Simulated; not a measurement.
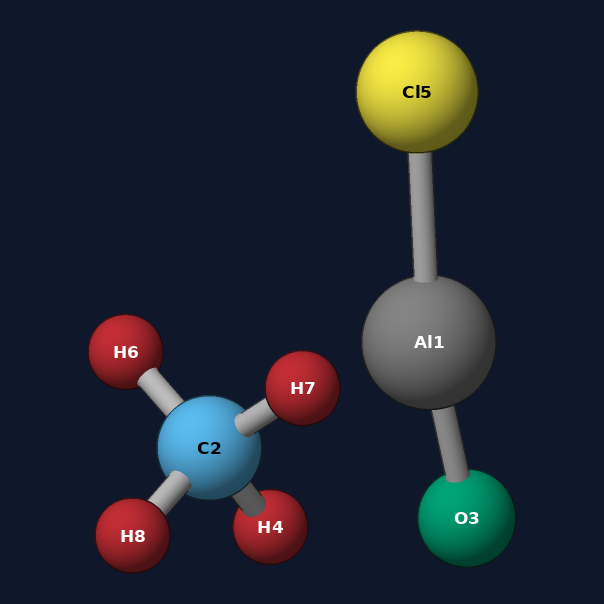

The questions are on Mulliken charges. The computed structure is the end point of a PBE0-D4/def2-TZVP optimisation. Properties computed with RKS PBE0-D4/def2-TZVP.

### Which atom carries the highest charge (most positive or least negative)?

Al1 (0.57 e).

### And the lowest?

C2 (−0.59 e).

List the Mulliken charges.

```json
{"atom": "Al1", "value (e)": "0.57"}
{"atom": "C2", "value (e)": "−0.59"}
{"atom": "O3", "value (e)": "−0.52"}
{"atom": "H4", "value (e)": "0.21"}
{"atom": "Cl5", "value (e)": "−0.16"}
{"atom": "H6", "value (e)": "0.16"}
{"atom": "H7", "value (e)": "0.16"}
{"atom": "H8", "value (e)": "0.17"}
```

Mulliken values depend strongly on the basis set and can even reverse the polarity of a bond.

The PBE0-D4/def2-TZVP run behind this (8 atoms in its input) needed 27 s of wall time on 4 threads of Arm Neoverse V1. The host was shared, and the program was a development build.
